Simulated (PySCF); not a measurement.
# From one method to the next for BiH (triplet)

What do other methods print for BiH (triplet)?

Program: PySCF 2.14.0. Level of theory: method and basis as typed in the scripts. These are calculated values, not measurements.

4 further runs of the same task are left out: 2 for a known fault of the program, 2 that didn't finish.

**1. Starting geometry**

BiH (triplet): 2 atoms, charge 0, spin multiplicity 3.

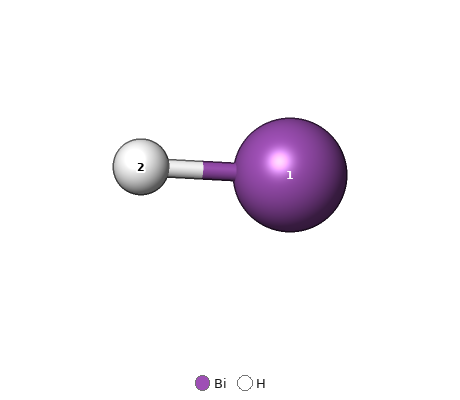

The starting geometry (bismuth purple, hydrogen white); atoms are numbered from 1 in the order of the file.

**2. The base run**

Input file input.py:

```python
from pyscf import gto, scf, mp

mol = gto.M(
    atom='Bi 0 0 0; H 0 0 1.602',
    basis='x2c-svpall',
    charge=0,
    spin=2,
    verbose=3,
)
mf = scf.UHF(mol)
mf = mf.sfx2c1e()
mf.kernel()
mp.MP2(mf, frozen=34).kernel()
mf.dip_moment()
print('orbital energies (hartree):', [e[max(0, n-3):n+3].round(4) for e, n in zip(mf.mo_energy, mol.nelec)])
```

On the command line:

```console
> OMP_NUM_THREADS=1 python input.py
```

The log of the run:

```text
WARN: HOMO -0.145340407027074 >= LUMO -0.145340407055934

converged SCF energy = -21533.1859813336  <S^2> = 2.0139046  2S+1 = 3.0092554
E(UMP2) = -21533.5040046828  E_corr = -0.318023349188446
E(SCS-UMP2) = -21533.4691753189  E_corr = -0.283193985344189
Dipole moment(X, Y, Z, Debye):  0.00000,  0.00000, -0.09038
orbital energies (hartree): [array([-0.4198, -0.312 , -0.312 ,  0.1564,  0.337 ,  0.4586]), array([-1.2957, -0.6804, -0.3945,  0.0403,  0.0403,  0.1795])]
```

It took 4.6 s on 1 thread of Arm Neoverse V1, shared host; peak memory 0.15 GiB.

It gives: E(SCF) = -21533.185981 Eh, E(MP2) − E(SCF) = -0.31802 Eh, ⟨S²⟩ = 2.014, μ = 0.09 D (of the SCF density).

The bond length is a typed value, not an optimised one. The triplet is typed in the script; nothing here shows that it is the ground state.

**3. Population analysis**

Variant 1 changes step after the SCF: mp2 → analyze.

Input file input.py:

```python
from pyscf import gto, scf

mol = gto.M(
    atom='Bi 0 0 0; H 0 0 1.602',
    basis='x2c-svpall',
    charge=0,
    spin=2,
    verbose=3,
)
mf = scf.UHF(mol)
mf = mf.sfx2c1e()
mf.kernel()
mf.analyze()
print('orbital energies (hartree):', [e[max(0, n-3):n+3].round(4) for e, n in zip(mf.mo_energy, mol.nelec)])
```

On the command line:

```console
> OMP_NUM_THREADS=1 python input.py
```

The log of the run:

```text
converged SCF energy = -21533.1859813336  <S^2> = 2.0139046  2S+1 = 3.0092554
**** MO energy ****
                             alpha | beta                alpha | beta
MO #1   energy= -3347.23180886423  | -3347.22996983138  occ= 1 | 1
MO #2   energy= -607.183182591637  | -607.182833885349  occ= 1 | 1
MO #3   energy= -521.886032604741  | -521.884678373059  occ= 1 | 1
MO #4   energy= -521.886032604729  | -521.884023518387  occ= 1 | 1
MO #5   energy= -521.884862907692  | -521.884023518374  occ= 1 | 1
MO #6   energy= -149.24683144152   | -149.245347105251  occ= 1 | 1
MO #7   energy= -124.417853249772  | -124.415223378352  occ= 1 | 1
MO #8   energy= -124.417853249771  | -124.414572783424  occ= 1 | 1
MO #9   energy= -124.415643790065  | -124.414572783423  occ= 1 | 1
MO #10  energy= -98.1428997600099  | -98.1418086163823  occ= 1 | 1
MO #11  energy= -98.1428997599413  | -98.1418086163139  occ= 1 | 1
MO #12  energy= -98.1417996428949  | -98.1413238836625  occ= 1 | 1
MO #13  energy= -98.1417996428789  | -98.141323883646   occ= 1 | 1
MO #14  energy= -98.1414645169279  | -98.1412326703566  occ= 1 | 1
MO #15  energy= -35.7056407305529  | -35.7024398464256  occ= 1 | 1
MO #16  energy= -27.4043336059004  | -27.3997671705164  occ= 1 | 1
MO #17  energy= -27.4043336058737  | -27.3986499223926  occ= 1 | 1
MO #18  energy= -27.4003327901166  | -27.3986499223641  occ= 1 | 1
MO #19  energy= -17.4501663360633  | -17.4476463292298  occ= 1 | 1
MO #20  energy= -17.4501663359653  | -17.4476463291327  occ= 1 | 1
MO #21  energy= -17.4479896827723  | -17.4468095907803  occ= 1 | 1
MO #22  energy= -17.4479896826868  | -17.4468095906923  occ= 1 | 1
MO #23  energy= -17.4472313864322  | -17.4465507806619  occ= 1 | 1
MO #24  energy= -6.67088128449632  | -6.66187355735829  occ= 1 | 1
MO #25  energy= -6.5613184213659   | -6.55910273600593  occ= 1 | 1
MO #26  energy= -6.56131842134409  | -6.55910273598411  occ= 1 | 1
MO #27  energy= -6.55964569160471  | -6.55825391206187  occ= 1 | 1
MO #28  energy= -6.55964569155641  | -6.55825391201359  occ= 1 | 1
MO #29  energy= -6.55864563438684  | -6.55775796713566  occ= 1 | 1
MO #30  energy= -6.55864563435938  | -6.55775796710739  occ= 1 | 1
MO #31  energy= -6.55833005845485  | -6.55762383967661  occ= 1 | 1
MO #32  energy= -4.23990698596974  | -4.23315321838568  occ= 1 | 1
MO #33  energy= -4.23990698594044  | -4.22761880111099  occ= 1 | 1
MO #34  energy= -4.23287249923233  | -4.22761880107898  occ= 1 | 1
MO #35  energy= -1.31426429838096  | -1.31020608938933  occ= 1 | 1
MO #36  energy= -1.31052372848373  | -1.29687877471875  occ= 1 | 1
MO #37  energy= -1.31052372806913  | -1.29687877442763  occ= 1 | 1
MO #38  energy= -1.30530943482914  | -1.29565744514019  occ= 1 | 1
MO #39  energy= -1.30530943453769  | -1.2956574447313   occ= 1 | 1
MO #40  energy= -0.796050509818485 | -0.680390783585476 occ= 1 | 1
MO #41  energy= -0.419841357674909 | -0.39453263556476  occ= 1 | 1
MO #42  energy= -0.312040965465382 | 0.0402613675537122 occ= 1 | 0
MO #43  energy= -0.312040965432094 | 0.0402613675882512 occ= 1 | 0
MO #44  energy= 0.156368978581283  | 0.179508092438695  occ= 0 | 0
MO #45  energy= 0.336968953701583  | 0.385800294040152  occ= 0 | 0
MO #46  energy= 0.458648229176575  | 0.479704474452609  occ= 0 | 0
MO #47  energy= 0.45864822966937   | 0.529586736945565  occ= 0 | 0
MO #48  energy= 0.469177360737825  | 0.529586738686477  occ= 0 | 0
MO #49  energy= 0.46917736246243   | 0.564318551855126  occ= 0 | 0
MO #50  energy= 0.472064696206467  | 0.56431855235938   occ= 0 | 0
MO #51  energy= 0.541221234445978  | 0.60356169870841   occ= 0 | 0
MO #52  energy= 0.541221234536752  | 0.603561698796005  occ= 0 | 0
MO #53  energy= 0.670887485593326  | 0.685588614372713  occ= 0 | 0
MO #54  energy= 0.880081744737632  | 0.898650800601561  occ= 0 | 0
MO #55  energy= 1.63172655265191   | 1.63791696563347   occ= 0 | 0
MO #56  energy= 1.63172655266714   | 1.63791696565005   occ= 0 | 0
MO #57  energy= 1.69576725800185   | 1.69979976436007   occ= 0 | 0
MO #58  energy= 1.92760346665175   | 1.94268036534138   occ= 0 | 0
MO #59  energy= 1.92760346666902   | 1.94268036535865   occ= 0 | 0
MO #60  energy= 1.93194166110049   | 1.94278009496339   occ= 0 | 0
MO #61  energy= 1.93194166112215   | 1.94278009498489   occ= 0 | 0
MO #62  energy= 2.0930369967168    | 2.09567563692722   occ= 0 | 0
MO #63  energy= 2.09303699677252   | 2.09567563698187   occ= 0 | 0
MO #64  energy= 2.6088308876144    | 2.6067415342746    occ= 0 | 0
MO #65  energy= 4.40244159171824   | 4.42562048793318   occ= 0 | 0
MO #66  energy= 4.40244159177508   | 4.42562048799253   occ= 0 | 0
MO #67  energy= 4.49711654721716   | 4.50315808422021   occ= 0 | 0

To work with the spin densities directly, `use mulliken_meta_spin()` only printing them here.

 ** Mulliken spin pop alpha/beta on meta-lowdin orthogonal AOs **
 ** Mulliken Spin Density (per atom)  **
spin density of  0 Bi =      2.06639
spin density of  1 H =     -0.06639
 ** Mulliken pop alpha/beta on meta-lowdin orthogonal AOs **
 ** Mulliken atomic charges   ( Nelec_alpha | Nelec_beta ) **
charge of  0Bi =      0.08660  (    42.48989     40.42351 )
charge of  1H =     -0.08660  (     0.51011      0.57649 )
Dipole moment(X, Y, Z, Debye):  0.00000,  0.00000, -0.09038
orbital energies (hartree): [array([-0.4198, -0.312 , -0.312 ,  0.1564,  0.337 ,  0.4586]), array([-1.2957, -0.6804, -0.3945,  0.0403,  0.0403,  0.1795])]
```

It took 4.5 s on 1 thread of Arm Neoverse V1, shared host; peak memory 0.15 GiB.

Result: E(SCF) = -21533.185981 Eh (no change), ⟨S²⟩ = 2.014, μ = 0.09 D.

**4. SCF alone**

Variant 2 changes step after the SCF: mp2 → none.

input.py: that of step 2 with these lines changed.

```diff
@@ -1,2 +1,2 @@
-from pyscf import gto, scf, mp
+from pyscf import gto, scf
 
@@ -12,3 +12,2 @@
 mf.kernel()
-mp.MP2(mf, frozen=34).kernel()
 mf.dip_moment()
```

On the command line:

```console
> OMP_NUM_THREADS=1 python input.py
```

The log of the run:

```text
WARN: HOMO -0.145340407027074 >= LUMO -0.145340407055934

converged SCF energy = -21533.1859813336  <S^2> = 2.0139046  2S+1 = 3.0092554
Dipole moment(X, Y, Z, Debye):  0.00000,  0.00000, -0.09038
orbital energies (hartree): [array([-0.4198, -0.312 , -0.312 ,  0.1564,  0.337 ,  0.4586]), array([-1.2957, -0.6804, -0.3945,  0.0403,  0.0403,  0.1795])]
```

Run time: 4.2 s. Hardware: 1 thread of Arm Neoverse V1, shared host.

Result: E(SCF) = -21533.185981 Eh (no change), ⟨S²⟩ = 2.014, μ = 0.09 D.

**5. Stability test**

Variant 3 changes step after the SCF: mp2 → stability.

input.py: that of step 2 with these lines changed.

```diff
@@ -1,2 +1,2 @@
-from pyscf import gto, scf, mp
+from pyscf import gto, scf
 
@@ -12,3 +12,3 @@
 mf.kernel()
-mp.MP2(mf, frozen=34).kernel()
+mf.stability(internal=True, external=True)
 mf.dip_moment()
```

On the command line:

```console
> OMP_NUM_THREADS=1 python input.py
```

The log of the run:

```text
WARN: HOMO -0.145340407027074 >= LUMO -0.145340407055934

converged SCF energy = -21533.1859813336  <S^2> = 2.0139046  2S+1 = 3.0092554
<class 'pyscf.x2c.sfx2c1e.sfX2C1eUHF'> wavefunction is stable in the internal stability analysis
<class 'pyscf.x2c.sfx2c1e.sfX2C1eUHF'> wavefunction is stable in the real -> complex stability analysis
<class 'pyscf.x2c.sfx2c1e.sfX2C1eUHF'> wavefunction is stable in the UHF/UKS -> GHF/GKS stability analysis
Dipole moment(X, Y, Z, Debye):  0.00000,  0.00000, -0.09038
orbital energies (hartree): [array([-0.4198, -0.312 , -0.312 ,  0.1564,  0.337 ,  0.4586]), array([-1.2957, -0.6804, -0.3945,  0.0403,  0.0403,  0.1795])]
```

Run time: 7 s. Hardware: 1 thread of Arm Neoverse V1, shared host.

Outcome: E(SCF) = -21533.185981 Eh (no change), ⟨S²⟩ = 2.014, μ = 0.09 D, internal stable; real -> complex stable; UHF/UKS -> GHF/GKS stable.

**6. Bp86 (UKS)**

Variant 4 changes functional: none (Hartree–Fock) → bp86; SCF type: UHF → UKS; step after the SCF: mp2 → analyze.

Input file input.py:

```python
from pyscf import gto, dft

mol = gto.M(
    atom='Bi 0 0 0; H 0 0 1.602',
    basis='x2c-svpall',
    charge=0,
    spin=2,
    verbose=3,
)
mf = dft.UKS(mol, xc='bp86')
mf = mf.sfx2c1e()
mf.kernel()
mf.analyze()
print('orbital energies (hartree):', [e[max(0, n-3):n+3].round(4) for e, n in zip(mf.mo_energy, mol.nelec)])
```

On the command line:

```console
> OMP_NUM_THREADS=1 python input.py
```

The log of the run:

```text
converged SCF energy = -21541.8246928102  <S^2> = 2.0027461  2S+1 = 3.0018302
**** MO energy ****
                             alpha | beta                alpha | beta
MO #1   energy= -3320.13347896216  | -3320.13256866416  occ= 1 | 1
MO #2   energy= -596.389390701945  | -596.389069710981  occ= 1 | 1
MO #3   energy= -512.826336297022  | -512.825507479464  occ= 1 | 1
MO #4   energy= -512.826336297008  | -512.82550747945   occ= 1 | 1
MO #5   energy= -512.825690420328  | -512.825416726356  occ= 1 | 1
MO #6   energy= -143.955951233828  | -143.955411098197  occ= 1 | 1
MO #7   energy= -119.965858988573  | -119.965074904187  occ= 1 | 1
MO #8   energy= -119.965858988571  | -119.965074904185  occ= 1 | 1
MO #9   energy= -119.964695596914  | -119.964407379956  occ= 1 | 1
MO #10  energy= -94.6235194156301  | -94.6227504917018  occ= 1 | 1
MO #11  energy= -94.6235194155518  | -94.6227504916146  occ= 1 | 1
MO #12  energy= -94.6227164967204  | -94.6222771080195  occ= 1 | 1
MO #13  energy= -94.6227164967013  | -94.6222771080005  occ= 1 | 1
MO #14  energy= -94.6225231050219  | -94.6222014020312  occ= 1 | 1
MO #15  energy= -32.9992627474412  | -32.9983396726949  occ= 1 | 1
MO #16  energy= -25.0922300558596  | -25.0909922484436  occ= 1 | 1
MO #17  energy= -25.0922300558301  | -25.0909922484135  occ= 1 | 1
MO #18  energy= -25.0901369943143  | -25.0896697674482  occ= 1 | 1
MO #19  energy= -15.7095246971522  | -15.7080159877251  occ= 1 | 1
MO #20  energy= -15.7095246940697  | -15.708015984559   occ= 1 | 1
MO #21  energy= -15.7079412674644  | -15.7070476860916  occ= 1 | 1
MO #22  energy= -15.7079412673659  | -15.7070476859927  occ= 1 | 1
MO #23  energy= -15.707609186935   | -15.7069244072932  occ= 1 | 1
MO #24  energy= -5.74814146363495  | -5.74558755170545  occ= 1 | 1
MO #25  energy= -5.54824134658676  | -5.54645531896345  occ= 1 | 1
MO #26  energy= -5.54824134656484  | -5.54645531894155  occ= 1 | 1
MO #27  energy= -5.54695902458645  | -5.54571611115476  occ= 1 | 1
MO #28  energy= -5.54695895571075  | -5.54571606435421  occ= 1 | 1
MO #29  energy= -5.54622889908765  | -5.54531466972892  occ= 1 | 1
MO #30  energy= -5.54622889905639  | -5.54531466969737  occ= 1 | 1
MO #31  energy= -5.5460017960317   | -5.54519858743905  occ= 1 | 1
MO #32  energy= -3.51801392225908  | -3.51462971356912  occ= 1 | 1
MO #33  energy= -3.51801392221946  | -3.51462971352879  occ= 1 | 1
MO #34  energy= -3.51470163373     | -3.51358228378668  occ= 1 | 1
MO #35  energy= -0.979579743204194 | -0.975037051638507 occ= 1 | 1
MO #36  energy= -0.975894443739349 | -0.966526166069801 occ= 1 | 1
MO #37  energy= -0.975894433798638 | -0.966526165775713 occ= 1 | 1
MO #38  energy= -0.972903944384011 | -0.965543006927617 occ= 1 | 1
MO #39  energy= -0.97290394408906  | -0.965542998402812 occ= 1 | 1
MO #40  energy= -0.565045454840088 | -0.531978158338684 occ= 1 | 1
MO #41  energy= -0.283452371626388 | -0.2712523006248   occ= 1 | 1
MO #42  energy= -0.187255744987318 | -0.133697311100156 occ= 1 | 0
MO #43  energy= -0.187255744958124 | -0.133697311071565 occ= 1 | 0
MO #44  energy= 0.0111449493910518 | 0.0259727027777492 occ= 0 | 0
MO #45  energy= 0.159545313586318  | 0.200045160441071  occ= 0 | 0
MO #46  energy= 0.27782893470556   | 0.299097269252464  occ= 0 | 0
MO #47  energy= 0.277828936431649  | 0.315263535614333  occ= 0 | 0
MO #48  energy= 0.280161663746944  | 0.315263537344229  occ= 0 | 0
MO #49  energy= 0.280161675659433  | 0.342767152680443  occ= 0 | 0
MO #50  energy= 0.291096143231864  | 0.342767248123235  occ= 0 | 0
MO #51  energy= 0.348522402957382  | 0.385692739592667  occ= 0 | 0
MO #52  energy= 0.348522403045145  | 0.385692739680993  occ= 0 | 0
MO #53  energy= 0.462303190994881  | 0.477437790559673  occ= 0 | 0
MO #54  energy= 0.596252109646321  | 0.617788187468587  occ= 0 | 0
MO #55  energy= 1.29374202269334   | 1.29876141254832   occ= 0 | 0
MO #56  energy= 1.29374202270809   | 1.29876141256852   occ= 0 | 0
MO #57  energy= 1.34057914687723   | 1.34466043154283   occ= 0 | 0
MO #58  energy= 1.53639434435295   | 1.54940612184521   occ= 0 | 0
MO #59  energy= 1.53639434437022   | 1.54940621031191   occ= 0 | 0
MO #60  energy= 1.53987338092705   | 1.54966023162138   occ= 0 | 0
MO #61  energy= 1.53987346242157   | 1.54966023163865   occ= 0 | 0
MO #62  energy= 1.70369484091112   | 1.70805781147745   occ= 0 | 0
MO #63  energy= 1.7036948409548    | 1.70805781151926   occ= 0 | 0
MO #64  energy= 2.20619015042741   | 2.20707819563619   occ= 0 | 0
MO #65  energy= 3.78349705818125   | 3.8003923131332    occ= 0 | 0
MO #66  energy= 3.78349705823918   | 3.80039231319175   occ= 0 | 0
MO #67  energy= 3.87168598024111   | 3.8805373591382    occ= 0 | 0

To work with the spin densities directly, `use mulliken_meta_spin()` only printing them here.

 ** Mulliken spin pop alpha/beta on meta-lowdin orthogonal AOs **
 ** Mulliken Spin Density (per atom)  **
spin density of  0 Bi =      2.03618
spin density of  1 H =     -0.03618
 ** Mulliken pop alpha/beta on meta-lowdin orthogonal AOs **
 ** Mulliken atomic charges   ( Nelec_alpha | Nelec_beta ) **
charge of  0Bi =      0.04057  (    42.49781     40.46163 )
charge of  1H =     -0.04057  (     0.50219      0.53837 )
Dipole moment(X, Y, Z, Debye):  0.00000,  0.00000, -0.14762
orbital energies (hartree): [array([-0.2835, -0.1873, -0.1873,  0.0111,  0.1595,  0.2778]), array([-0.9655, -0.532 , -0.2713, -0.1337, -0.1337,  0.026 ])]
```

Wall time 7.6 s (1 thread of Arm Neoverse V1, shared host).

This run: E(SCF) = -21541.824693 Eh, ⟨S²⟩ = 2.003, μ = 0.15 D.

(Part 1 of 2 ends here.)
